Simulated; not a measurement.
A series of calculations on C2H8Si

## 1. Relaxation

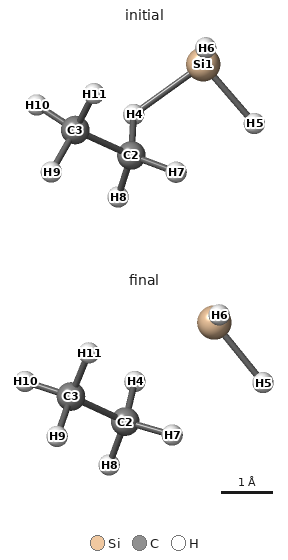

The structure of C₂H₈Si (started from a transition state, displaced along its imaginary mode) before (top) and after (bottom) a relaxation, at one scale.

A ball-and-stick model, seen at a tilt.

Level of theory: RKS PBE0-D4/def2-TZVP. Set-up: force threshold 0.005 eV/Å; at most 200 steps.

> What changed between the two?

The atom that moves furthest after the best rigid fit is H10 (0.33 Å). By element the largest moves are H 0.33 Å, Si 0.26 Å, C 0.14 Å. Near-neighbour distances that change, for instance: Si1–C2 2.481 → 2.777 Å, Si1–H4 1.691 → 1.954 Å, C2–H4 1.194 → 1.128 Å, C2–H7 1.107 → 1.088 Å. Bond angles that change, for instance: H4–C2–H7 124.0° → 110.7°, H4–C2–H8 94.0° → 102.3°, H5–Si1–H6 99.7° → 92.4°. Over 11 accepted moves (12 points after the start) the energy falls by 25.4 kJ/mol. The largest force component goes from 0.84 to 0.0032 eV/Å. The line search rejected the trial step at point 5 of the run, counted from 0.

## 2. Relaxation

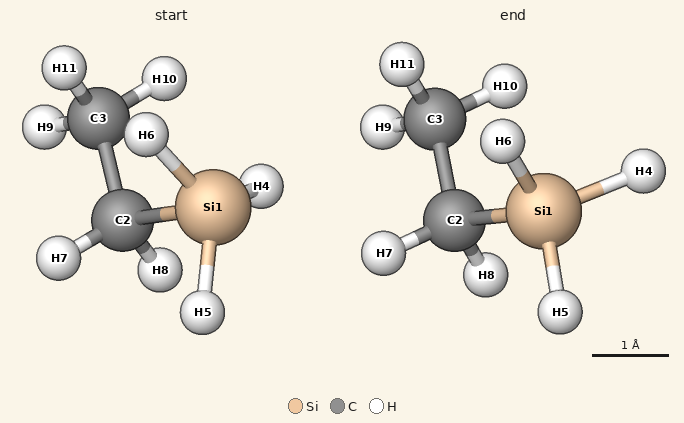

The structure of C2H8Si (started from a transition state, displaced along its imaginary mode) before (left) and after (right) a relaxation, at one scale.

The picture is a ball-and-stick view, seen from a free direction.

Level of theory: RKS PBE0-D4/def2-TZVP. (force threshold 0.005 eV/Å; at most 200 steps)

> Summarise the run.

After 9 geometry steps the energy has fallen by 48.9 kcal/mol. Largest force component: 2.6 eV/Å at the start, 0.0038 eV/Å at the end. The atom that moves furthest after the best rigid fit is H4 (0.84 Å). Largest moves by element: H 0.84 Å, Si 0.28 Å, C 0.13 Å. Among the contacts that change: Si1–C2 2.062 → 1.876 Å, Si1–H4 1.466 → 1.489 Å, C2–H7 1.074 → 1.095 Å, C2–H8 1.104 → 1.095 Å. Among the angles between lasting bonds that change: C2–Si1–H4 63.5° → 110.4°, C2–Si1–H6 94.8° → 110.3°, H4–Si1–H6 123.1° → 108.0°.

## 3. Reaction

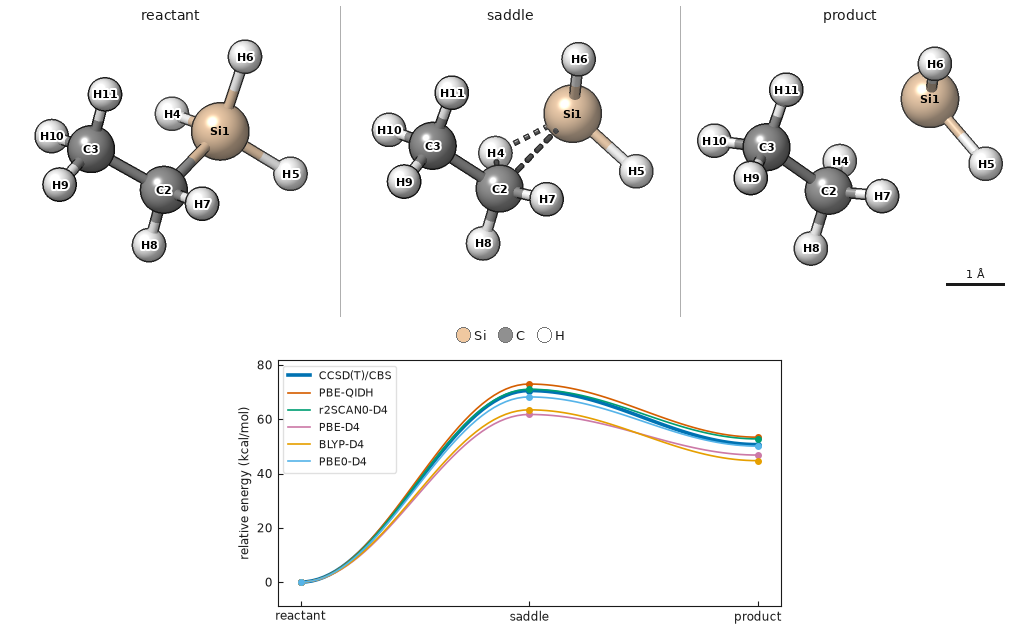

A reaction step of C₂H₈Si, with its energy diagram. The picture is a ball-and-stick view, seen at a tilt. Dashed sticks mark bonds that form or break.

Stationary points at PBE0-D4/def2-TZVP, single-point energies with CCSD(T)/CBS, PBE-QIDH, r2SCAN0-D4, PBE-D4, BLYP-D4, PBE0-D4 (def2-TZVPP where no basis is named). The energies are electronic, without zero-point or thermal terms, and both ends are the minima reached downhill from the saddle, with any fragments still in contact. CCSD(T)/CBS stands for a frozen-core estimate: MP2 correlation extrapolated from def2-TZVPP and def2-QZVPP, CCSD(T) minus MP2 from the smaller set.

Question: What happens, and what does it cost?

Answer: Counted by bonded pieces, the reactant holds C₂H₈Si and the product holds C₂H₆ + SiH₂. From the reactant over the saddle to the product, a bond forms: C2–H4 (2.77 → 1.55 → 1.13 Å). Bonds break: Si1–C2 (1.88 → 2.27 → 2.78 Å), Si1–H4 (1.49 → 1.50 → 1.95 Å). The saddle has one imaginary mode, 1196i cm⁻¹. With CCSD(T)/CBS the barrier is 70.6 kcal/mol from the reactant and 19.9 kcal/mol from the product, and the product lies 50.6 kcal/mol above the reactant. By Pauling bond orders of the changing bonds the saddle lies closer to the reactant, the lower end, against what Hammond's postulate suggests.

```csv
level,barrier from the reactant (kcal/mol),barrier from the product (kcal/mol),the product less the reactant (kcal/mol)
CCSD(T)/CBS,70.6,19.9,50.6
PBE-QIDH,73.0,19.6,53.4
r2SCAN0-D4,71.0,18.3,52.7
PBE-D4,61.7,15.0,46.8
BLYP-D4,63.4,18.7,44.7
PBE0-D4,68.2,18.1,50.1
```

Against CCSD(T)/CBS, r2SCAN0-D4 comes closest on the barrier from the reactant (+0.5 kcal/mol) and PBE-D4 misses most (−8.8 kcal/mol).

Run times: 20 of the runs behind this (inputs of 11 atoms) needed 0.9 to 54 s of wall time each (median 1.7 s), on 2 threads (processor not recorded). For example: PBE-D4/def2-TZVPP (3 runs), 0.95 to 1 s each; BLYP-D4/def2-TZVPP (3 runs), 0.9 to 1.1 s each; PBE0-D4/def2-TZVPP (3 runs), 1.2 to 1.3 s each; r2SCAN0-D4/def2-TZVPP (3 runs), 1.6 to 1.9 s each; PBE0-D4/def2-TZVP (2 runs), 12 to 15 s each; PBE0-D4/def2-TZVP vibrational analysis (3 runs), 51 to 54 s each. Each time covers all that its run computed. The program was a development build.
